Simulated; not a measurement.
# doublet C5H7N+ at 6 levels

We compute a comparison of 6 runs (UHF/3-21G, UB2PLYP/cc-pVDZ, UB3LYP/cc-pVDZ, UPBE/cc-pVDZ, UPBE0/cc-pVDZ, UCCSD/cc-pVDZ) of doublet C5H7N+. 

The results are computed with an electronic-structure code.

40 further runs of the same task are left out: 40 set aside as unsound or not needed. Runs told in other sessions of the task aren't counted.

## Step 1: The structure to begin with

C5H7N+: 13 atoms, total charge +1, spin state doublet. SMILES of the parent species: `Cc1ccc[nH]1`. The coordinates come from a PBE0-D4/def2-TZVP relaxation. That shape belongs to the parent species and isn't relaxed for this state.

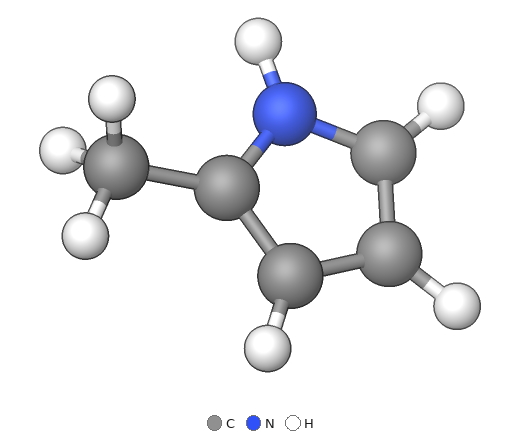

The structure, seen from a chosen angle (carbon grey, nitrogen blue, hydrogen white).

## Step 2: A single-point energy at UHF/3-21G (run 1)

Input file in.yaml:

```yaml
crystal:
  periodic: [false, false, false]
  atoms:
    - {symbol: C, position_ang: [-0.349910, -0.743020, 1.739150]}
    - {symbol: C, position_ang: [-0.027810, -0.213960, 0.390360]}
    - {symbol: C, position_ang: [0.946110, -0.570620, -0.509790]}
    - {symbol: C, position_ang: [0.809510, 0.259290, -1.651460]}
    - {symbol: C, position_ang: [-0.244690, 1.100250, -1.416530]}
    - {symbol: N, position_ang: [-0.741230, 0.802960, -0.178710]}
    - {symbol: H, position_ang: [0.342250, -1.545050, 1.995040]}
    - {symbol: H, position_ang: [-1.364040, -1.152820, 1.788600]}
    - {symbol: H, position_ang: [-0.265600, 0.026450, 2.513510]}
    - {symbol: H, position_ang: [1.678550, -1.348750, -0.358060]}
    - {symbol: H, position_ang: [1.415820, 0.241350, -2.543370]}
    - {symbol: H, position_ang: [-0.678780, 1.878880, -2.022560]}
    - {symbol: H, position_ang: [-1.520190, 1.265030, 0.253820]}
basis:
  gaussian:
    orbitals: 3-21G.json
total_charge: 1
magnetization:
  spin_polarized: true
  initial_magnetization: 1
hamiltonian:
  xc: hf
accuracy: high
output: {orbitals: {seedname: orbitals}}
```

The basis set 3-21G is read from a file made from the Basis Set Exchange's data (not shown).

Command:

```
$ dft run in.yaml --threads 1 --pin off --max-ram 3480MiB --events-out events.jsonl --progress --plain --runs-dir runs
```

Log:

```text
Warning: RAYON_NUM_THREADS=1 ignored (pool sized by the plan → 1); use --threads N
Functional definition: HF
  name "HF"
  exchange = exact_x
  correlation = 0
1719 factors; integrals over basis functions are off by at most 5.0e-9 eV
mean field evaluation 1: about -6696.5422 eV, gradient 2.3e1 eV
mean field evaluation 2: about -6697.1220 eV, gradient 2.3e1 eV
mean field evaluation 4: about -6700.0816 eV, gradient 2.5e0 eV
mean field evaluation 8: about -6700.1696 eV, gradient 3.2e-1 eV
mean field evaluation 16: about -6700.1808 eV, gradient 1.3e-1 eV
mean field evaluation 32: about -6700.1873 eV, gradient 1.5e-4 eV
mean field evaluation 64: about -6700.1847 eV, gradient 1.2e-1 eV
mean field evaluation 96: about -6700.1696 eV, gradient 3.6e-1 eV
mean field evaluation 128: about -6700.1873 eV, gradient 1.4e-6 eV
mean field -6700.18732497 eV, -246.2273426425 hartree, gradient 6.5e-8 eV, S^2 0.824058; 1 other end points of the search recorded, 0 dependent functions left out
reference -6700.18732497 eV, -246.2273426425 hartree; 22, 21 occupied and 46, 47 virtual orbitals, 1719 factors
Total energy: -6700.18732497 eV, -246.2273426425 hartree
```

Run time: 4.5 s. Hardware: 1 thread of Arm Neoverse V1, shared host; peak memory 0.23 GiB.

## Step 3: The energy at UB2PLYP/cc-pVDZ (run 2)

Input file molecule.yaml:

```yaml
crystal:
  periodic: [false, false, false]
  atoms:
    - {symbol: C, position_ang: [-0.349910, -0.743020, 1.739150]}
    - {symbol: C, position_ang: [-0.027810, -0.213960, 0.390360]}
    - {symbol: C, position_ang: [0.946110, -0.570620, -0.509790]}
    - {symbol: C, position_ang: [0.809510, 0.259290, -1.651460]}
    - {symbol: C, position_ang: [-0.244690, 1.100250, -1.416530]}
    - {symbol: "N", position_ang: [-0.741230, 0.802960, -0.178710]}
    - {symbol: H, position_ang: [0.342250, -1.545050, 1.995040]}
    - {symbol: H, position_ang: [-1.364040, -1.152820, 1.788600]}
    - {symbol: H, position_ang: [-0.265600, 0.026450, 2.513510]}
    - {symbol: H, position_ang: [1.678550, -1.348750, -0.358060]}
    - {symbol: H, position_ang: [1.415820, 0.241350, -2.543370]}
    - {symbol: H, position_ang: [-0.678780, 1.878880, -2.022560]}
    - {symbol: H, position_ang: [-1.520190, 1.265030, 0.253820]}
basis:
  gaussian: {orbitals: cc-pVDZ}
hamiltonian: {xc: {name: B2PLYP}}
total_charge: 1
accuracy: high
correlation: {frozen_orbitals: {C: 1, H: 0, "N": 1}}
output: {orbitals: {seedname: orbitals}}
magnetization: {spin_polarized: true, initial_magnetization: 1}
```

Command:

```
$ dft run molecule.yaml --threads 1 --pin off --max-ram 3480MiB --events-out events.jsonl --progress --plain --runs-dir runs
```

Log (excerpt; [...] marks lines left out):

```text
Warning: RAYON_NUM_THREADS=1 ignored (pool sized by the plan → 1); use --threads N
Functional definition: B2PLYP
  name "B2PLYP"
[...]
2900 factors; integrals over basis functions are off by at most 2.9e-9 eV
[...]
mean field -6766.99267820 eV, -248.6823940913 hartree, gradient 9.6e-8 eV, S^2 0.770886; 2 other end points of the search recorded, 0 dependent functions left out
6 core orbitals not correlated: weight in the atoms' cores, before any rotation towards them, 1.000 or more for the frozen orbitals, at most 0.000 for the correlated occupied ones
reference -6766.99270480 eV, -248.6823950689 hartree; 16, 15 occupied and 97, 98 virtual orbitals, 2900 factors
second order -26.37604019 eV of doubles, -0.00000000 eV of singles
Total energy: -6774.11423565 eV, -248.9441065006 hartree
```

Run time: 38 s. Hardware: 1 thread of Arm Neoverse V1, shared host; peak memory 0.65 GiB.

Run 3 isn't shown in full; the table further down has it.

## Step 4: The energy at UPBE/cc-pVDZ (run 4)

Input file job.yaml:

```yaml
crystal:
  periodic: [false, false, false]
  atoms:
    - symbol: C
      position_ang: [-0.349910, -0.743020, 1.739150]
    - symbol: C
      position_ang: [-0.027810, -0.213960, 0.390360]
    - symbol: C
      position_ang: [0.946110, -0.570620, -0.509790]
    - symbol: C
      position_ang: [0.809510, 0.259290, -1.651460]
    - symbol: C
      position_ang: [-0.244690, 1.100250, -1.416530]
    - symbol: "N"
      position_ang: [-0.741230, 0.802960, -0.178710]
    - symbol: H
      position_ang: [0.342250, -1.545050, 1.995040]
    - symbol: H
      position_ang: [-1.364040, -1.152820, 1.788600]
    - symbol: H
      position_ang: [-0.265600, 0.026450, 2.513510]
    - symbol: H
      position_ang: [1.678550, -1.348750, -0.358060]
    - symbol: H
      position_ang: [1.415820, 0.241350, -2.543370]
    - symbol: H
      position_ang: [-0.678780, 1.878880, -2.022560]
    - symbol: H
      position_ang: [-1.520190, 1.265030, 0.253820]
basis:
  gaussian:
    orbitals: cc-pVDZ
total_charge: 1
magnetization:
  spin_polarized: true
  initial_magnetization: 1
hamiltonian:
  xc: pbe
accuracy: high
output: {orbitals: {seedname: orbitals}}
```

Command:

```
$ dft run job.yaml --threads 1 --pin off --max-ram 3480MiB --events-out events.jsonl --progress --plain --runs-dir runs
```

Log:

```text
Warning: RAYON_NUM_THREADS=1 ignored (pool sized by the plan → 1); use --threads N
Functional definition: PBE
  name "PBE"
  parameter kappa = 0.804
  parameter beta = 0.06672455060314922
  exchange = pbe_x(kappa = kappa, mu = beta*pi^2/3)
  correlation = pbe_c(beta = beta)
2900 factors; integrals over basis functions are off by at most 2.9e-9 eV
mean field evaluation 1: about -6756.8851 eV, gradient 5.6e1 eV
mean field evaluation 2: about -6739.8853 eV, gradient 8.0e1 eV
mean field evaluation 4: about -6772.5682 eV, gradient 6.6e0 eV
mean field evaluation 8: about -6772.7986 eV, gradient 2.1e-1 eV
mean field evaluation 16: about -6772.7923 eV, gradient 8.5e-4 eV
mean field evaluation 32: about -6772.4502 eV, gradient 3.5e0 eV
mean field -6772.79225309 eV, -248.8955245376 hartree, gradient 7.3e-8 eV, S^2 0.755044; 1 other end points of the search recorded, 0 dependent functions left out
reference -6772.79225653 eV, -248.8955246642 hartree; 22, 21 occupied and 97, 98 virtual orbitals, 2900 factors
Total energy: -6772.79225653 eV, -248.8955246642 hartree
```

Run time: 21 s. Hardware: 1 thread of Arm Neoverse V1, shared host; peak memory 0.48 GiB.

Run 5 isn't shown in full; the table further down has it.

## Step 5: A single-point energy at UCCSD/cc-pVDZ (run 6)

Input file input.yaml:

```yaml
crystal:
  periodic: [false, false, false]
  atoms:
    - {symbol: C, position_ang: [-0.349910, -0.743020, 1.739150]}
    - {symbol: C, position_ang: [-0.027810, -0.213960, 0.390360]}
    - {symbol: C, position_ang: [0.946110, -0.570620, -0.509790]}
    - {symbol: C, position_ang: [0.809510, 0.259290, -1.651460]}
    - {symbol: C, position_ang: [-0.244690, 1.100250, -1.416530]}
    - {symbol: "N", position_ang: [-0.741230, 0.802960, -0.178710]}
    - {symbol: H, position_ang: [0.342250, -1.545050, 1.995040]}
    - {symbol: H, position_ang: [-1.364040, -1.152820, 1.788600]}
    - {symbol: H, position_ang: [-0.265600, 0.026450, 2.513510]}
    - {symbol: H, position_ang: [1.678550, -1.348750, -0.358060]}
    - {symbol: H, position_ang: [1.415820, 0.241350, -2.543370]}
    - {symbol: H, position_ang: [-0.678780, 1.878880, -2.022560]}
    - {symbol: H, position_ang: [-1.520190, 1.265030, 0.253820]}
basis:
  gaussian:
    orbitals: cc-pVDZ
total_charge: 1
magnetization:
  spin_polarized: true
  initial_magnetization: 1
correlation:
  method: ccsd
  frozen_orbitals: {C: 1, H: 0, "N": 1}
accuracy: high
scf:
  omitted_lower_state_checks: [cluster_reference, increment]
```

Command:

```
$ dft run input.yaml --threads 1 --pin off --max-ram 3480MiB --events-out events.jsonl --progress --plain --runs-dir runs
```

Log:

```text
Warning: RAYON_NUM_THREADS=1 ignored (pool sized by the plan → 1); use --threads N
[... 13 lines left out ...]
6 core orbitals not correlated: weight in the atoms' cores, before any rotation towards them, 1.000 or more for the frozen orbitals, at most 0.000 for the correlated occupied ones
[... 29 lines left out ...]
Total energy: -6761.28653178 eV, -248.4726970782 hartree
Checks for a lower state left out: cluster_reference, increment
```

It took 4.9 min on 1 thread of Arm Neoverse V1, shared host; peak memory 3 GiB.

## Step 6: All runs side by side

| run | level | frozen core orbitals | energy (Eh) | HOMO energy (eV) | LUMO energy (eV) | ⟨S²⟩ | wall time |
| --- | --- | --- | --- | --- | --- | --- | --- |
| 1 | UHF/3-21G | – | -246.227343 | -15.36 | -5.55 | 0.824 | 4.5 s |
| 2 | UB2PLYP/cc-pVDZ | 6 | -248.944107 | -13.84 | -8.16 | 0.771 | 38 s |
| 3 | UB3LYP/cc-pVDZ | – | -249.218529 | -12.66 | -10.00 | 0.758 | 30 s |
| 4 | UPBE/cc-pVDZ | – | -248.895525 | -11.77 | -10.76 | 0.755 | 21 s |
| 5 | UPBE0/cc-pVDZ | – | -248.927461 | -12.97 | -9.76 | 0.761 | 30 s |
| 6 | UCCSD/cc-pVDZ | 6 | -248.472697 | – | – | 0.817 | 4.9 min |

## Step 7: What came out

| quantity | value |
| --- | --- |
| run 6: total energy | -248.47270 Eh |
| run 6: correlation energy (6 core orbitals frozen) | -838.6 mEh |
| run 6: ⟨S²⟩ of the reference determinant | 0.817 |
| run 6: T1 diagnostic | 0.020 |

What this shows: Totals of different functionals can't be ranked against each other. All runs together took 6.9 min, the longest 4.9 min.
